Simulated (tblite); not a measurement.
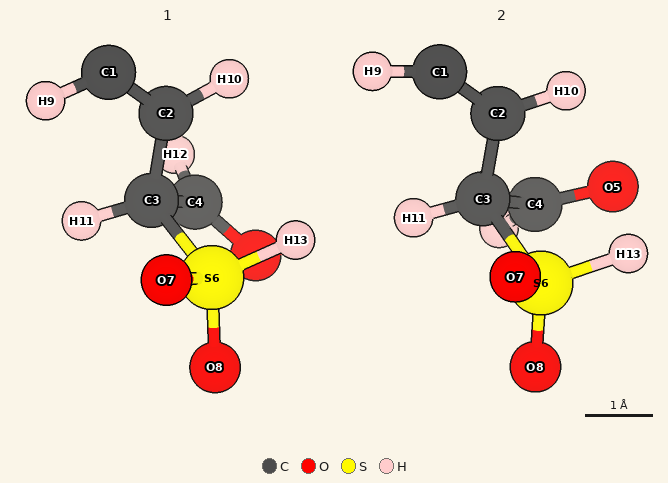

Two geometries of C4H5O3S (multiplicity 2), drawn at one scale. One is the start of a relaxation, the other its converged end. The picture is a ball-and-stick view, seen from a free direction.

Computed with GFN2-xTB geometry optimisation, gas phase (tblite 0.8.0). 

> Which of the two is the end point?

Structure 2 is the relaxed one. The largest moves after the best rigid fit, 1.13 Å, are those of O5 and H12. Largest moves by element: H 1.13 Å, O 1.12 Å, C 0.13 Å, S 0.12 Å. Some distances before and after: S6–O7 1.513 → 1.427 Å, C2–C3 1.458 → 1.517 Å, C3–S6 1.796 → 1.848 Å, S6–O8 1.472 → 1.428 Å. Among the angles between lasting bonds that change: C2–C1–H9 123.2° → 144.9°, O7–S6–O8 109.8° → 119.2°, C4–C3–S6 106.2° → 100.0°. Groups turn about C3–C4 by about 70°. The energy falls by 0.914 eV in 82 geometry steps. Cost: 0.41 s on 1 thread of Arm Neoverse V2 (shared host).
